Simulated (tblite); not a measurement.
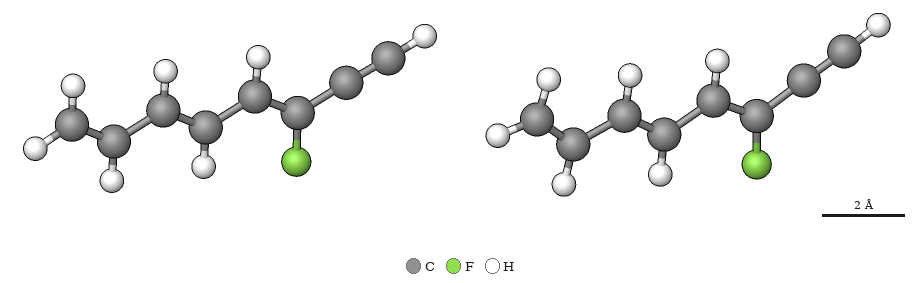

Two geometries of C8H7F, drawn at one scale. One is the start of a relaxation, the other its converged end. The picture is a ball-and-stick view, seen from a free direction.

These are results of GFN2-xTB geometry optimisation, gas phase (tblite 0.8.0), not measurements. 

**Which one is relaxed?**

The left one is the relaxed one. An H atom moves most after the best rigid fit: 0.43 Å. Largest moves by element: H 0.43 Å, C 0.25 Å, F 0.09 Å. Among the contacts that change: C–C 1.306 → 1.347 Å, C–C 1.444 → 1.407 Å, C–C 1.464 → 1.429 Å, C–H 1.106 → 1.083 Å. Bond angles that change, for instance: C–C–C 116.6° → 123.6°, C–C–H 123.0° → 116.4°, C–C–H 122.5° → 116.7°. Over 55 geometry steps the energy falls by 7.03 kcal/mol. The run took 0.27 s on 1 thread of Arm Neoverse V2 (shared host).
